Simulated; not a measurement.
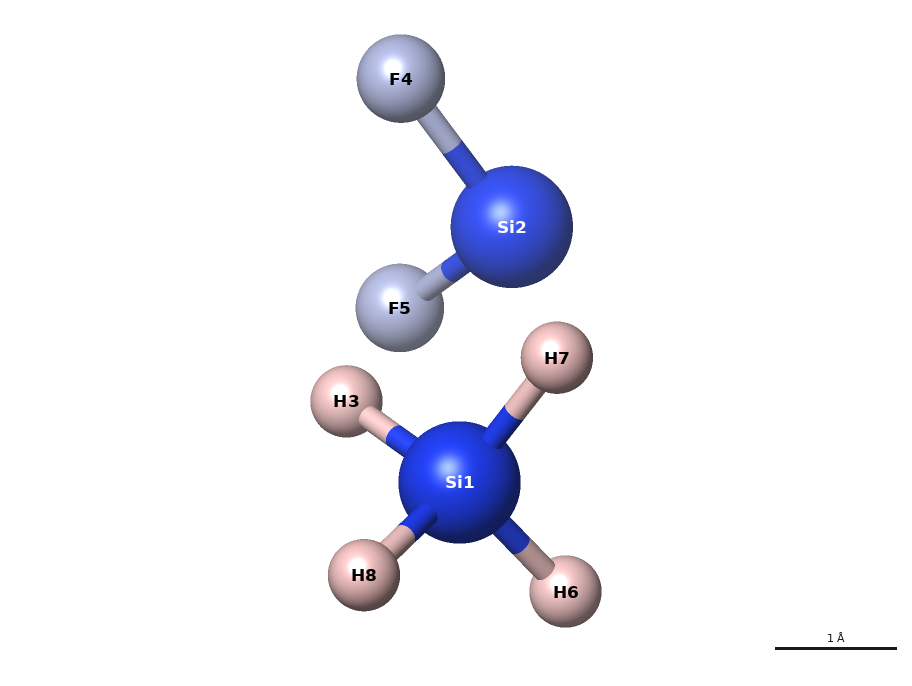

Computed geometry: PBE0-D4/def2-TZVP optimisation.

Give the bond lengths.

```
  bond  length (Å)
Si1–H3       1.493
Si1–H6       1.483
Si1–H7       1.483
Si1–H8       1.485
Si2–F4       1.603
Si2–F5       1.603
```

Run time: the PBE0-D4/def2-TZVP run behind this (8 atoms in its input) took 34 s of wall time on 4 threads of Arm Neoverse V2. The host was shared, so the time is rough. The program was a development build.
